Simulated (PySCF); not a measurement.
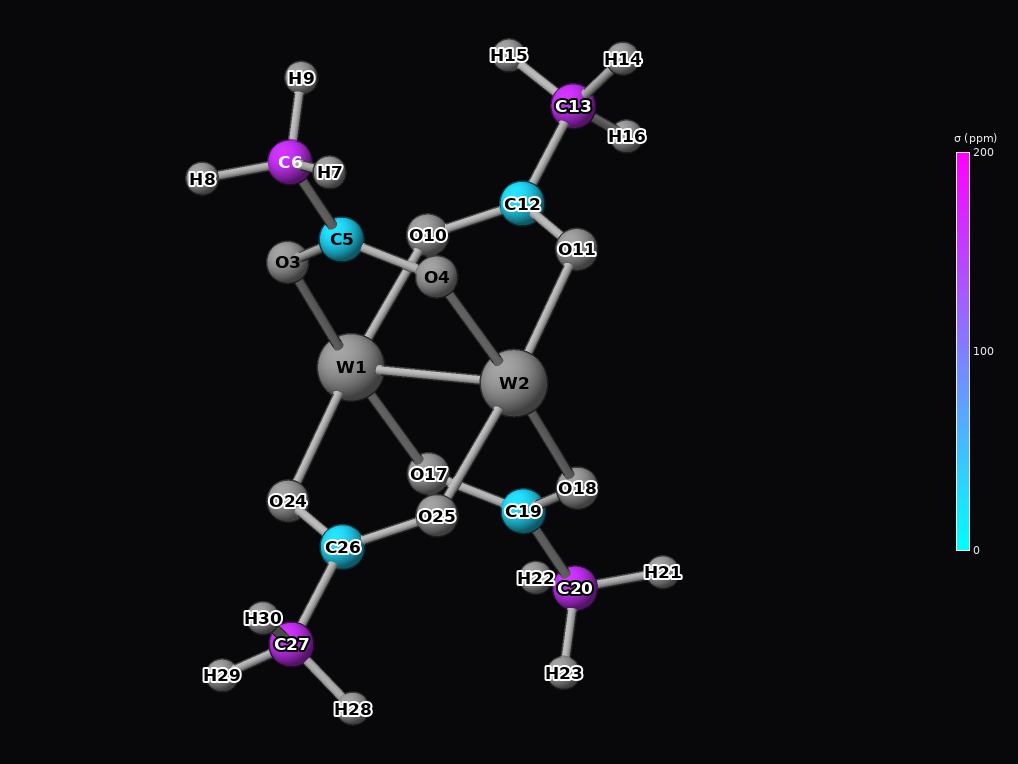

Atoms are coloured by their isotropic NMR shieldings (C only, the others grey). The species is neutral and a spin singlet. The computed structure is the end point of a GFN2-xTB optimisation. No frequency run is at hand to confirm it as a minimum. Level of theory: GIAO KT2/pcSseg-1 (def2-SVP on W) NMR shielding, non-relativistic, gas phase, but for def2 core potentials on W (PySCF 2.14.0).

Give the isotropic NMR shieldings of the C atoms atom by atom.

```csv
atom,σ (ppm)
C5,26.7
C6,160.8
C12,26.6
C13,160.8
C19,26.6
C20,160.8
C26,26.6
C27,160.8
```

The geometry is semi-empirical. Around W such bond lengths and angles can be off by a tenth of an ångström or more and by several degrees, and values that hang on the shape move with them.

The KT2/pcSseg-1 W:def2-SVP NMR shielding run behind this (30 atoms in its input) took 2 min of wall time on one thread of Arm Neoverse N1, with a peak memory of 0.6 GiB. The host was shared with other jobs.
